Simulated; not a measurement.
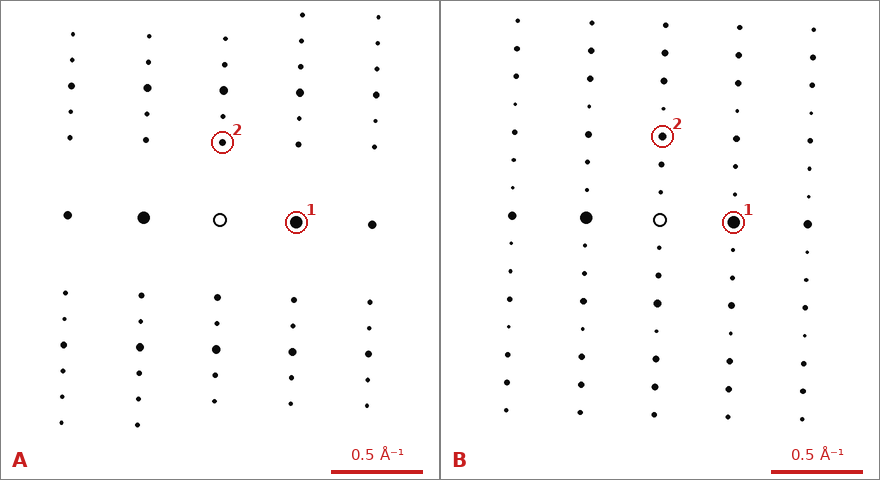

Kinematic electron diffraction patterns (120 kV, B = 0.5 Å², same scale) along [1-10] of the run's own cell, for the start and the end of one relaxation of Ge2Sb3 with DFT PBE, scalar-relativistic, plane waves, PAW. k mesh 12×12×6. The start is a generated model structure, and the relaxation ends in the nearest stationary point of its symmetry, not necessarily the ground state. Spot 1 is -1 -1 0 and spot 2 is 0 0 -3 in both.

Start structure:

```
CELL_PARAMETERS angstrom
4.87270 0.00000 0.00000
-2.43635 4.21988 0.00000
0.00000 0.00000 6.47568
ATOMIC_POSITIONS crystal
Ge 0.33333 0.66667 0.19909
Ge 0.66667 0.33333 0.80091
Sb 0.00000 0.00000 0.00000
Sb 0.33333 0.66667 0.64896
Sb 0.66667 0.33333 0.35104
```

> Which pattern belongs to the start structure, and which to the relaxed one?

B is the start: its cell gives d(1) = 2.436 Å, d(2) = 2.159 Å and an angle of 90.0°. A is the relaxed structure, with d(1) = 2.365 Å (-2.9 %), d(2) = 2.319 Å (+7.4 %) and 90.0°.

> Name reflections whose intensity changes strongly on relaxation.

0 0 2 fades out of sight; 0 0 5 goes from 7.7 to 24 % of the strongest spot; 1 1 5 goes from 5.6 to 16 % of the strongest spot.

> What did the relaxation do to the structure and the energy?

The volume changed by +1.3 % to 26.97 Å³ an atom; with the mean shift removed, the atoms moved by up to 0.17 Å relative to the cell; the space group stayed P-3m1 (No. 164); the free energy fell by 3.5 meV an atom. Relaxed cell: a = 4.731 Å, b = 4.731 Å, c = 6.956 Å, α = 90.00°, β = 90.00°, γ = 120.00°.

The PBE cell relaxation behind this (5 atoms in its input) took 5.8 min (wall time) on one thread of Arm Neoverse V2, with a peak memory of 0.68 GiB. Launch command: `dft run input.yaml --threads 1 --pin off --max-ram 2560MiB --backend cpu --events-out ev --progress --plain --runs-dir out`. The host was shared, so the time is rough. The program was a development build.
